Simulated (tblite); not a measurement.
```xyz
14
charge 0, multiplicity 1
N    -2.8631    2.4801    0.4683
C    -2.4695    1.4231    0.2702
Si   -1.8384   -0.3122   -0.0440
N    -0.0964   -0.2670   -0.0508
C     0.7198   -0.3102    1.0536
C     2.0170   -0.2099    0.6620
C     2.0150   -0.0956   -0.7506
C     0.7169   -0.1317   -1.1498
H    -2.2709   -1.1458    1.0744
H    -2.2835   -0.7203   -1.3725
H     0.2996   -0.4134    2.0348
H     2.8807   -0.2202    1.2973
H     2.8772   -0.0024   -1.3812
H     0.2949   -0.0748   -2.1339
```

Describe the molecule in this file.

The molecule is C₅H₆N₂Si. As SMILES it reads `N#C[SiH2]n1cccc1`. Independent rings (smallest set): 1 of 5 members, 1 of them aromatic. Among its groups: nitrile, Si–H bond, Si–N bond. Coordination: 1 C linear; 1 Si tetrahedral; 1 N trigonal planar; 4 C trigonal planar.

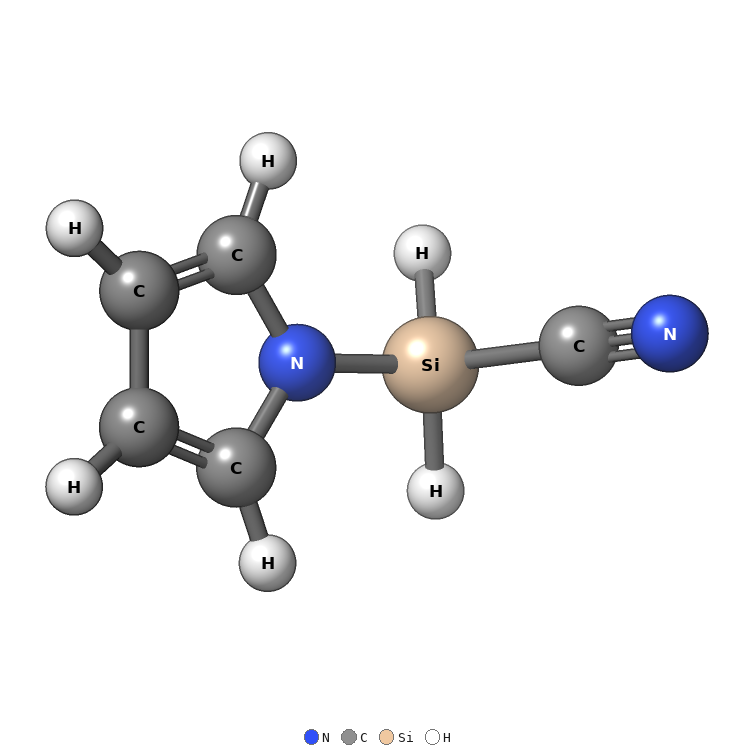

(Drawn from a calculation with tblite.)

The GFN2-xTB harmonic vibrations run behind this (14 atoms in its input) took 1.6 s of wall time on one thread of Intel Xeon at 2.5 GHz, with a peak memory of 0.18 GiB. The host was shared with other jobs, which can slow a run.
